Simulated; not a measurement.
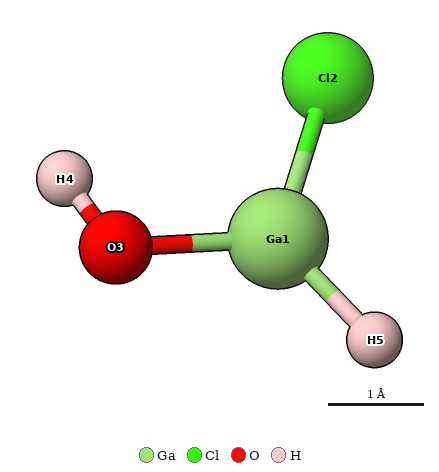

**Figure 1.** The starting structure (ball-and-stick view, seen at a tilt; atoms are numbered from 1 in the order of the input). Sticks mark near contacts.

## Run report: GaH₂ClO, molecular dynamics (part 1 of 4)

The run: molecular dynamics of GaH₂ClO. Method and program: RKS r2SCAN-D4/def2-SVP.

It belongs to a series of runs on one base structure; here: dynamics from the start. Figures and captions count atoms from 1; the log counts them from 0 in places.

## Input
```yaml
crystal:
  periodic: [false, false, false]
  atoms:
    - { symbol: Ga, position_ang: [-0.11421, -0.067401, -0.100779] }
    - { symbol: Cl, position_ang: [0.206952, -0.152612, 2.026512] }
    - { symbol: O, position_ang: [1.313797, -0.399061, -1.096862] }
    - { symbol: H, position_ang: [2.112642, -0.589193, -0.586385] }
    - { symbol: H, position_ang: [-1.478681, 0.256367, -0.732386] }
basis:
  gaussian: { orbitals: def2-SVP }
hamiltonian:
  xc: r2scan
  dispersion: d4
md:
  timestep: 0.5
  n_steps: 100
  ensemble: nvt_langevin
  temperature: 700.0
  initial_velocities: maxwell_boltzmann
  seed: 777207
  friction: 0.005
```

Command:
```bash
dft run input.yaml --threads 1 --pin off --max-ram 2048MiB --backend cpu --events-out ev --progress --plain --runs-dir out
```

## Output
```
Engine: dft, aarch64-unknown-linux-gnu
Functional definition: r2SCAN
  parameter k0 = 0.174
  parameter k1 = 0.065
  parameter a1 = 4.9479
  exchange = r2scan_x(k0 = k0, k1 = k1, a1 = a1)
  correlation = r2scan_c
809 factors; their error is unknown
mean field evaluation 1: about -66962.2816 eV, gradient 5.9e1 eV
mean field evaluation 2: about -66898.4723 eV, gradient 1.7e2 eV
mean field evaluation 4: about -66967.9508 eV, gradient 1.4e1 eV
mean field evaluation 8: about -66968.2757 eV, gradient 1.6e-1 eV
mean field evaluation 16: about -66968.2370 eV, gradient 1.5e-5 eV
mean field -66968.23695699 eV, -2461.0373154681 hartree, gradient 1.6e-5 eV, S^2 0.000000; 0 other end points of the search recorded, 0 dependent functions left out
the calculation of the forces begins
reference -66968.23696707 eV, -2461.0373158386 hartree; 29, 29 occupied and 45, 45 virtual orbitals, 809 factors
md step     0: t =     0.00 fs  T =   560.0 K  F+E_penalty+E_count = -66968.25684383 eV  E_kin = 0.361928 eV  (27 SCF iters)
these checks for a lower state are left out or cut short: starts, cluster_reference, orbital_swaps, neighbouring_geometries, increment
809 factors; their error is unknown
mean field -66968.23212103 eV, -2461.0371377499 hartree, gradient 8.0e-5 eV, S^2 0.000000; 0 other end points of the search recorded, 0 dependent functions left out
the calculation of the forces begins
reference -66968.23213112 eV, -2461.0371381205 hartree; 29, 29 occupied and 45, 45 virtual orbitals, 809 factors
md step     1: t =     0.50 fs  T =   566.3 K  F+E_penalty+E_count = -66968.25200405 eV  E_kin = 0.365984 eV  (27 SCF iters)
[... from here on the SCF iterations and repeated set-up lines of each step are left out, up to the last step ...]
md step     2: t =     1.00 fs  T =   513.4 K  F+E_penalty+E_count = -66968.23930503 eV  E_kin = 0.331814 eV  (27 SCF iters)
md step     3: t =     1.50 fs  T =   490.1 K  F+E_penalty+E_count = -66968.22631946 eV  E_kin = 0.316753 eV  (27 SCF iters)
md step     4: t =     2.00 fs  T =   479.8 K  F+E_penalty+E_count = -66968.21842982 eV  E_kin = 0.310074 eV  (27 SCF iters)
md step     5: t =     2.50 fs  T =   503.0 K  F+E_penalty+E_count = -66968.21575859 eV  E_kin = 0.325075 eV  (27 SCF iters)
md step     6: t =     3.00 fs  T =   501.2 K  F+E_penalty+E_count = -66968.21571745 eV  E_kin = 0.323932 eV  (26 SCF iters)
md step     7: t =     3.50 fs  T =   472.8 K  F+E_penalty+E_count = -66968.21313047 eV  E_kin = 0.305582 eV  (28 SCF iters)
md step     8: t =     4.00 fs  T =   439.4 K  F+E_penalty+E_count = -66968.20356244 eV  E_kin = 0.283995 eV  (28 SCF iters)
md step     9: t =     4.50 fs  T =   403.3 K  F+E_penalty+E_count = -66968.18731555 eV  E_kin = 0.260648 eV  (28 SCF iters)
md step    10: t =     5.00 fs  T =   393.1 K  F+E_penalty+E_count = -66968.16698793 eV  E_kin = 0.254038 eV  (27 SCF iters)
md step    11: t =     5.50 fs  T =   368.8 K  F+E_penalty+E_count = -66968.14596449 eV  E_kin = 0.238385 eV  (27 SCF iters)
md step    12: t =     6.00 fs  T =   361.2 K  F+E_penalty+E_count = -66968.12729624 eV  E_kin = 0.233417 eV  (26 SCF iters)
md step    13: t =     6.50 fs  T =   355.9 K  F+E_penalty+E_count = -66968.11510589 eV  E_kin = 0.230008 eV  (27 SCF iters)
md step    14: t =     7.00 fs  T =   339.8 K  F+E_penalty+E_count = -66968.11186435 eV  E_kin = 0.219585 eV  (28 SCF iters)
md step    15: t =     7.50 fs  T =   351.8 K  F+E_penalty+E_count = -66968.11435762 eV  E_kin = 0.227344 eV  (27 SCF iters)
md step    16: t =     8.00 fs  T =   355.1 K  F+E_penalty+E_count = -66968.11777110 eV  E_kin = 0.229527 eV  (26 SCF iters)
md step    17: t =     8.50 fs  T =   372.3 K  F+E_penalty+E_count = -66968.11711008 eV  E_kin = 0.240601 eV  (26 SCF iters)
md step    18: t =     9.00 fs  T =   366.2 K  F+E_penalty+E_count = -66968.10877070 eV  E_kin = 0.236647 eV  (26 SCF iters)
md step    19: t =     9.50 fs  T =   366.2 K  F+E_penalty+E_count = -66968.09426031 eV  E_kin = 0.236692 eV  (27 SCF iters)
md step    20: t =    10.00 fs  T =   342.9 K  F+E_penalty+E_count = -66968.07807869 eV  E_kin = 0.221630 eV  (28 SCF iters)
md step    21: t =    10.50 fs  T =   317.3 K  F+E_penalty+E_count = -66968.06501728 eV  E_kin = 0.205083 eV  (27 SCF iters)
md step    22: t =    11.00 fs  T =   276.3 K  F+E_penalty+E_count = -66968.05869934 eV  E_kin = 0.178574 eV  (27 SCF iters)
md step    23: t =    11.50 fs  T =   285.4 K  F+E_penalty+E_count = -66968.05990863 eV  E_kin = 0.184425 eV  (27 SCF iters)
md step    24: t =    12.00 fs  T =   287.8 K  F+E_penalty+E_count = -66968.06308212 eV  E_kin = 0.186019 eV  (27 SCF iters)
md step    25: t =    12.50 fs  T =   308.6 K  F+E_penalty+E_count = -66968.06315635 eV  E_kin = 0.199420 eV  (28 SCF iters)
md step    26: t =    13.00 fs  T =   300.5 K  F+E_penalty+E_count = -66968.05752677 eV  E_kin = 0.194239 eV  (27 SCF iters)
md step    27: t =    13.50 fs  T =   316.0 K  F+E_penalty+E_count = -66968.04755298 eV  E_kin = 0.204249 eV  (27 SCF iters)
md step    28: t =    14.00 fs  T =   321.1 K  F+E_penalty+E_count = -66968.03657411 eV  E_kin = 0.207552 eV  (28 SCF iters)
md step    29: t =    14.50 fs  T =   303.0 K  F+E_penalty+E_count = -66968.02788965 eV  E_kin = 0.195846 eV  (28 SCF iters)
md step    30: t =    15.00 fs  T =   302.4 K  F+E_penalty+E_count = -66968.02332201 eV  E_kin = 0.195437 eV  (27 SCF iters)
md step    31: t =    15.50 fs  T =   312.5 K  F+E_penalty+E_count = -66968.02322897 eV  E_kin = 0.201959 eV  (28 SCF iters)
md step    32: t =    16.00 fs  T =   303.1 K  F+E_penalty+E_count = -66968.02584106 eV  E_kin = 0.195909 eV  (28 SCF iters)
md step    33: t =    16.50 fs  T =   315.4 K  F+E_penalty+E_count = -66968.03020501 eV  E_kin = 0.203818 eV  (28 SCF iters)
md step    34: t =    17.00 fs  T =   336.6 K  F+E_penalty+E_count = -66968.03533657 eV  E_kin = 0.217536 eV  (26 SCF iters)
md step    35: t =    17.50 fs  T =   319.3 K  F+E_penalty+E_count = -66968.04034794 eV  E_kin = 0.206332 eV  (26 SCF iters)
md step    36: t =    18.00 fs  T =   310.7 K  F+E_penalty+E_count = -66968.04383876 eV  E_kin = 0.200784 eV  (27 SCF iters)
md step    37: t =    18.50 fs  T =   324.0 K  F+E_penalty+E_count = -66968.04515768 eV  E_kin = 0.209410 eV  (27 SCF iters)
md step    38: t =    19.00 fs  T =   336.4 K  F+E_penalty+E_count = -66968.04782911 eV  E_kin = 0.217389 eV  (27 SCF iters)
md step    39: t =    19.50 fs  T =   340.5 K  F+E_penalty+E_count = -66968.05348883 eV  E_kin = 0.220074 eV  (28 SCF iters)
md step    40: t =    20.00 fs  T =   369.2 K  F+E_penalty+E_count = -66968.06319747 eV  E_kin = 0.238611 eV  (27 SCF iters)
md step    41: t =    20.50 fs  T =   365.2 K  F+E_penalty+E_count = -66968.07497699 eV  E_kin = 0.236021 eV  (28 SCF iters)
md step    42: t =    21.00 fs  T =   345.7 K  F+E_penalty+E_count = -66968.08386938 eV  E_kin = 0.223448 eV  (27 SCF iters)
md step    43: t =    21.50 fs  T =   374.5 K  F+E_penalty+E_count = -66968.08649055 eV  E_kin = 0.242015 eV  (27 SCF iters)
md step    44: t =    22.00 fs  T =   372.4 K  F+E_penalty+E_count = -66968.08075981 eV  E_kin = 0.240659 eV  (28 SCF iters)
md step    45: t =    22.50 fs  T =   336.9 K  F+E_penalty+E_count = -66968.06955337 eV  E_kin = 0.217735 eV  (27 SCF iters)
md step    46: t =    23.00 fs  T =   311.1 K  F+E_penalty+E_count = -66968.05884089 eV  E_kin = 0.201090 eV  (28 SCF iters)
md step    47: t =    23.50 fs  T =   287.9 K  F+E_penalty+E_count = -66968.05182843 eV  E_kin = 0.186071 eV  (27 SCF iters)
md step    48: t =    24.00 fs  T =   298.8 K  F+E_penalty+E_count = -66968.04932640 eV  E_kin = 0.193094 eV  (27 SCF iters)
md step    49: t =    24.50 fs  T =   312.8 K  F+E_penalty+E_count = -66968.05170727 eV  E_kin = 0.202183 eV  (27 SCF iters)
md step    50: t =    25.00 fs  T =   321.7 K  F+E_penalty+E_count = -66968.05558747 eV  E_kin = 0.207884 eV  (28 SCF iters)
md step    51: t =    25.50 fs  T =   350.3 K  F+E_penalty+E_count = -66968.05951081 eV  E_kin = 0.226370 eV  (27 SCF iters)
md step    52: t =    26.00 fs  T =   398.0 K  F+E_penalty+E_count = -66968.06277145 eV  E_kin = 0.257246 eV  (26 SCF iters)
md step    53: t =    26.50 fs  T =   389.6 K  F+E_penalty+E_count = -66968.06242120 eV  E_kin = 0.251769 eV  (28 SCF iters)
md step    54: t =    27.00 fs  T =   396.9 K  F+E_penalty+E_count = -66968.06008365 eV  E_kin = 0.256532 eV  (27 SCF iters)
md step    55: t =    27.50 fs  T =   401.6 K  F+E_penalty+E_count = -66968.05958988 eV  E_kin = 0.259527 eV  (27 SCF iters)
md step    56: t =    28.00 fs  T =   382.0 K  F+E_penalty+E_count = -66968.06217669 eV  E_kin = 0.246872 eV  (27 SCF iters)
md step    57: t =    28.50 fs  T =   408.1 K  F+E_penalty+E_count = -66968.06755005 eV  E_kin = 0.263761 eV  (28 SCF iters)
md step    58: t =    29.00 fs  T =   415.8 K  F+E_penalty+E_count = -66968.07428405 eV  E_kin = 0.268748 eV  (29 SCF iters)
md step    59: t =    29.50 fs  T =   424.4 K  F+E_penalty+E_count = -66968.07999505 eV  E_kin = 0.274276 eV  (29 SCF iters)
md step    60: t =    30.00 fs  T =   413.5 K  F+E_penalty+E_count = -66968.08255295 eV  E_kin = 0.267235 eV  (29 SCF iters)
md step    61: t =    30.50 fs  T =   424.4 K  F+E_penalty+E_count = -66968.08104782 eV  E_kin = 0.274271 eV  (29 SCF iters)
md step    62: t =    31.00 fs  T =   404.5 K  F+E_penalty+E_count = -66968.07481077 eV  E_kin = 0.261438 eV  (28 SCF iters)
md step    63: t =    31.50 fs  T =   411.9 K  F+E_penalty+E_count = -66968.06510448 eV  E_kin = 0.266221 eV  (28 SCF iters)
md step    64: t =    32.00 fs  T =   386.8 K  F+E_penalty+E_count = -66968.05601388 eV  E_kin = 0.249989 eV  (28 SCF iters)
md step    65: t =    32.50 fs  T =   374.2 K  F+E_penalty+E_count = -66968.05119285 eV  E_kin = 0.241869 eV  (28 SCF iters)
md step    66: t =    33.00 fs  T =   392.4 K  F+E_penalty+E_count = -66968.05323309 eV  E_kin = 0.253613 eV  (28 SCF iters)
md step    67: t =    33.50 fs  T =   418.9 K  F+E_penalty+E_count = -66968.06134942 eV  E_kin = 0.270727 eV  (28 SCF iters)
md step    68: t =    34.00 fs  T =   436.2 K  F+E_penalty+E_count = -66968.07175695 eV  E_kin = 0.281939 eV  (31 SCF iters)
md step    69: t =    34.50 fs  T =   443.2 K  F+E_penalty+E_count = -66968.08205400 eV  E_kin = 0.286447 eV  (31 SCF iters)
md step    70: t =    35.00 fs  T =   467.0 K  F+E_penalty+E_count = -66968.09070940 eV  E_kin = 0.301843 eV  (32 SCF iters)
md step    71: t =    35.50 fs  T =   503.7 K  F+E_penalty+E_count = -66968.09804411 eV  E_kin = 0.325528 eV  (32 SCF iters)
md step    72: t =    36.00 fs  T =   502.2 K  F+E_penalty+E_count = -66968.10568940 eV  E_kin = 0.324561 eV  (31 SCF iters)
md step    73: t =    36.50 fs  T =   526.7 K  F+E_penalty+E_count = -66968.11439260 eV  E_kin = 0.340397 eV  (31 SCF iters)
md step    74: t =    37.00 fs  T =   540.2 K  F+E_penalty+E_count = -66968.12336876 eV  E_kin = 0.349122 eV  (30 SCF iters)
md step    75: t =    37.50 fs  T =   556.5 K  F+E_penalty+E_count = -66968.13298280 eV  E_kin = 0.359692 eV  (31 SCF iters)
md step    76: t =    38.00 fs  T =   555.7 K  F+E_penalty+E_count = -66968.14162533 eV  E_kin = 0.359138 eV  (31 SCF iters)
md step    77: t =    38.50 fs  T =   574.7 K  F+E_penalty+E_count = -66968.14784358 eV  E_kin = 0.371447 eV  (31 SCF iters)
md step    78: t =    39.00 fs  T =   604.6 K  F+E_penalty+E_count = -66968.15188722 eV  E_kin = 0.390759 eV  (31 SCF iters)
md step    79: t =    39.50 fs  T =   586.3 K  F+E_penalty+E_count = -66968.15317273 eV  E_kin = 0.378932 eV  (31 SCF iters)
md step    80: t =    40.00 fs  T =   554.7 K  F+E_penalty+E_count = -66968.15206377 eV  E_kin = 0.358504 eV  (31 SCF iters)
md step    81: t =    40.50 fs  T =   553.3 K  F+E_penalty+E_count = -66968.15065586 eV  E_kin = 0.357571 eV  (28 SCF iters)
md step    82: t =    41.00 fs  T =   535.1 K  F+E_penalty+E_count = -66968.15088936 eV  E_kin = 0.345813 eV  (27 SCF iters)
md step    83: t =    41.50 fs  T =   535.2 K  F+E_penalty+E_count = -66968.15417889 eV  E_kin = 0.345874 eV  (28 SCF iters)
md step    84: t =    42.00 fs  T =   567.9 K  F+E_penalty+E_count = -66968.16090825 eV  E_kin = 0.367053 eV  (28 SCF iters)
md step    85: t =    42.50 fs  T =   569.7 K  F+E_penalty+E_count = -66968.17053993 eV  E_kin = 0.368171 eV  (27 SCF iters)
md step    86: t =    43.00 fs  T =   589.4 K  F+E_penalty+E_count = -66968.18253417 eV  E_kin = 0.380935 eV  (27 SCF iters)
md step    87: t =    43.50 fs  T =   566.5 K  F+E_penalty+E_count = -66968.19520817 eV  E_kin = 0.366102 eV  (28 SCF iters)
md step    88: t =    44.00 fs  T =   550.8 K  F+E_penalty+E_count = -66968.20708588 eV  E_kin = 0.355977 eV  (27 SCF iters)
md step    89: t =    44.50 fs  T =   581.3 K  F+E_penalty+E_count = -66968.21690757 eV  E_kin = 0.375710 eV  (28 SCF iters)
md step    90: t =    45.00 fs  T =   540.8 K  F+E_penalty+E_count = -66968.22366452 eV  E_kin = 0.349535 eV  (28 SCF iters)
md step    91: t =    45.50 fs  T =   547.7 K  F+E_penalty+E_count = -66968.22709874 eV  E_kin = 0.354005 eV  (28 SCF iters)
md step    92: t =    46.00 fs  T =   568.3 K  F+E_penalty+E_count = -66968.22747003 eV  E_kin = 0.367274 eV  (27 SCF iters)
md step    93: t =    46.50 fs  T =   589.0 K  F+E_penalty+E_count = -66968.22580818 eV  E_kin = 0.380675 eV  (27 SCF iters)
md step    94: t =    47.00 fs  T =   589.9 K  F+E_penalty+E_count = -66968.22318451 eV  E_kin = 0.381251 eV  (28 SCF iters)
md step    95: t =    47.50 fs  T =   551.2 K  F+E_penalty+E_count = -66968.21894107 eV  E_kin = 0.356220 eV  (28 SCF iters)
md step    96: t =    48.00 fs  T =   538.6 K  F+E_penalty+E_count = -66968.21153428 eV  E_kin = 0.348126 eV  (27 SCF iters)
md step    97: t =    48.50 fs  T =   550.6 K  F+E_penalty+E_count = -66968.20136453 eV  E_kin = 0.355831 eV  (27 SCF iters)
md step    98: t =    49.00 fs  T =   505.9 K  F+E_penalty+E_count = -66968.19014442 eV  E_kin = 0.326974 eV  (28 SCF iters)
md step    99: t =    49.50 fs  T =   459.0 K  F+E_penalty+E_count = -66968.17958249 eV  E_kin = 0.296651 eV  (28 SCF iters)
these checks for a lower state are left out or cut short: starts, cluster_reference, orbital_swaps, neighbouring_geometries, increment
809 factors; their error is unknown
mean field -66968.15059504 eV, -2461.0341417247 hartree, gradient 6.9e-5 eV, S^2 0.000000; 0 other end points of the search recorded, 0 dependent functions left out
the calculation of the forces begins
reference -66968.15060522 eV, -2461.0341420989 hartree; 29, 29 occupied and 45, 45 virtual orbitals, 809 factors
809 factors; their error is unknown
mean field evaluation 640: about -66968.1912 eV, gradient 5.9e-1 eV
mean field -66968.15059504 eV, -2461.0341417247 hartree, gradient 6.9e-5 eV, S^2 0.000000; 1 other end points of the search recorded, 0 dependent functions left out
the calculation of the forces begins
reference -66968.15060522 eV, -2461.0341420989 hartree; 29, 29 occupied and 45, 45 virtual orbitals, 809 factors
md step   100: t =    50.00 fs  T =   457.3 K  F+E_penalty+E_count = -66968.17056048 eV  E_kin = 0.295555 eV  (27 SCF iters)
```

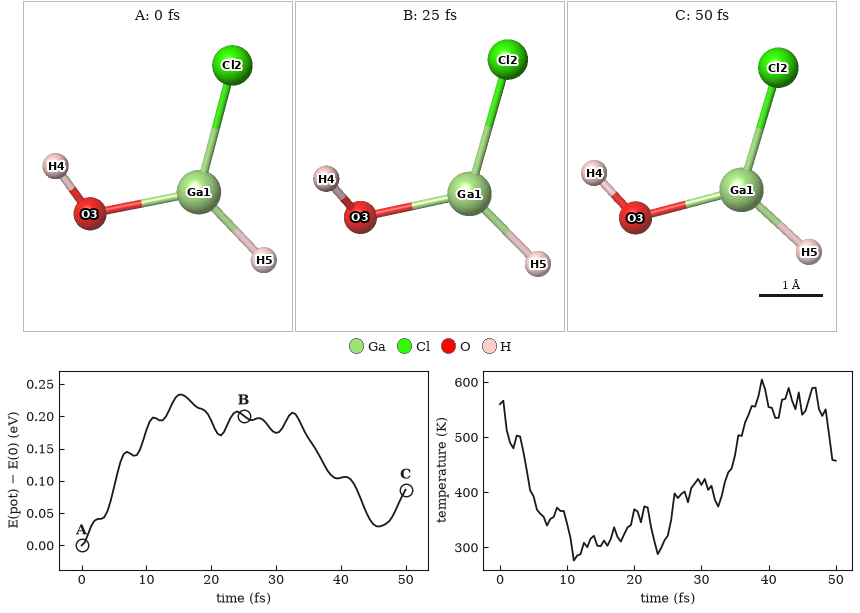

**Figure 2.** Frames of the molecular dynamics (ball-and-stick, seen at a tilt) above the curves, on which the letters mark them. The trajectory kept here has 101 frames over 50 fs. The temperature starts at 560 K, ranges from 276 to 605 K and averages 489 K over the second half. The potential energy ends 0.086 eV above its first value. After an unweighted best fit of the last frame on the first, the root-mean-square displacement is 0.10 Å.

```
Total energy: -66968.17057067 eV, -2461.0348758157 hartree
Atom 0 at    -0.133971    -0.192242    -0.090484 Å, force    -0.020521    -0.019421    -0.334008 eV/Å
Atom 1 at     0.274976     0.103539     1.942941 Å, force     0.389898     0.095607     1.003021 eV/Å
Atom 2 at     1.164038    -0.460389    -1.235226 Å, force     0.934199    -0.308363    -0.134740 eV/Å
Atom 3 at     2.054721    -0.648052    -0.880575 Å, force    -0.523364     0.205958    -0.145014 eV/Å
Atom 4 at    -1.560751    -0.126662    -0.521612 Å, force    -0.780211     0.026219    -0.389259 eV/Å
Dipole moment:     0.090368    -0.086480    -0.078808 e Å
```

## Trajectory as extended XYZ (Å, eV, eV/Å), 101 frames, from step=0 to step=100
```
5
Properties=species:S:1:pos:R:3:forces:R:3 step=0 time_fs=0.0 energy=-66968.25684 temperature=560.0
Ga   -0.1142   -0.0674   -0.1008   -0.0015  -0.0001  -0.0011
Cl    0.2070   -0.1526    2.0265   -0.0003   0.0002   0.0008
O     1.3138   -0.3991   -1.0969    0.0017  -0.0002  -0.0007
H     2.1126   -0.5892   -0.5864   -0.0005   0.0001  -0.0001
H    -1.4787    0.2564   -0.7324    0.0006   0.0000   0.0011
5
Properties=species:S:1:pos:R:3:forces:R:3 step=1 time_fs=0.5 energy=-66968.25200 temperature=566.3
Ga   -0.1137   -0.0683   -0.1026   -0.1597   0.0239   0.1094
Cl    0.2078   -0.1506    2.0295   -0.0063   0.0062  -0.0605
O     1.3105   -0.3994   -1.0949   -0.4551   0.1102  -0.4181
H     2.1099   -0.5772   -0.6042    0.5270  -0.1220   0.3440
H    -1.4908    0.2487   -0.7246    0.0941  -0.0183   0.0252
5
Properties=species:S:1:pos:R:3:forces:R:3 step=2 time_fs=1.0 energy=-66968.23930 temperature=513.4
Ga   -0.1132   -0.0692   -0.1045   -0.3072   0.0459   0.2267
Cl    0.2085   -0.1487    2.0325   -0.0124   0.0118  -0.1216
O     1.3073   -0.3997   -1.0930   -0.8891   0.1985  -0.7986
H     2.1080   -0.5649   -0.6210    1.0340  -0.2230   0.6504
H    -1.5017    0.2412   -0.7169    0.1747  -0.0332   0.0431
5
Properties=species:S:1:pos:R:3:forces:R:3 step=3 time_fs=1.5 energy=-66968.22632 temperature=490.1
Ga   -0.1127   -0.0701   -0.1062   -0.4470   0.0650   0.3493
Cl    0.2093   -0.1467    2.0354   -0.0185   0.0175  -0.1784
O     1.3039   -0.3999   -1.0911   -1.1223   0.2319  -1.0517
H     2.1095   -0.5536   -0.6358    1.3443  -0.2702   0.8247
H    -1.5117    0.2330   -0.7097    0.2436  -0.0442   0.0561
5
Properties=species:S:1:pos:R:3:forces:R:3 step=4 time_fs=2.0 energy=-66968.21843 temperature=479.8
Ga   -0.1123   -0.0709   -0.1080   -0.5803   0.0820   0.4767
Cl    0.2101   -0.1446    2.0381   -0.0240   0.0230  -0.2300
O     1.3003   -0.4003   -1.0894   -1.0998   0.2100  -1.1615
H     2.1147   -0.5435   -0.6490    1.4010  -0.2630   0.8508
H    -1.5210    0.2242   -0.7022    0.3031  -0.0519   0.0640
5
Properties=species:S:1:pos:R:3:forces:R:3 step=5 time_fs=2.5 energy=-66968.21576 temperature=503.0
Ga   -0.1118   -0.0718   -0.1099   -0.7126   0.1003   0.6126
Cl    0.2107   -0.1425    2.0409   -0.0294   0.0280  -0.2820
O     1.2967   -0.4009   -1.0877   -0.8333   0.1452  -1.1524
H     2.1230   -0.5337   -0.6598    1.2191  -0.2151   0.7535
H    -1.5298    0.2158   -0.6943    0.3561  -0.0584   0.0682
5
Properties=species:S:1:pos:R:3:forces:R:3 step=6 time_fs=3.0 energy=-66968.21572 temperature=501.2
Ga   -0.1114   -0.0727   -0.1120   -0.8455   0.1195   0.7556
Cl    0.2114   -0.1402    2.0436   -0.0345   0.0328  -0.3336
O     1.2931   -0.4015   -1.0861   -0.3318   0.0500  -1.0434
H     2.1342   -0.5247   -0.6678    0.8071  -0.1387   0.5522
H    -1.5385    0.2076   -0.6859    0.4046  -0.0636   0.0693
5
Properties=species:S:1:pos:R:3:forces:R:3 step=7 time_fs=3.5 energy=-66968.21313 temperature=472.8
Ga   -0.1110   -0.0737   -0.1140   -0.9584   0.1368   0.9063
Cl    0.2120   -0.1380    2.0463   -0.0390   0.0367  -0.3822
O     1.2896   -0.4021   -1.0845    0.3233  -0.0557  -0.8802
H     2.1476   -0.5169   -0.6739    0.2434  -0.0533   0.2953
H    -1.5454    0.1997   -0.6768    0.4307  -0.0645   0.0609
```

A run of the r2SCAN-D4/def2-SVP dynamics calculation behind this (5 atoms in its input) took 8.8 min of wall time on one thread of AMD EPYC 7R43 (Zen 3), with a peak memory of 0.14 GiB. The host was shared, and the program was a development build.
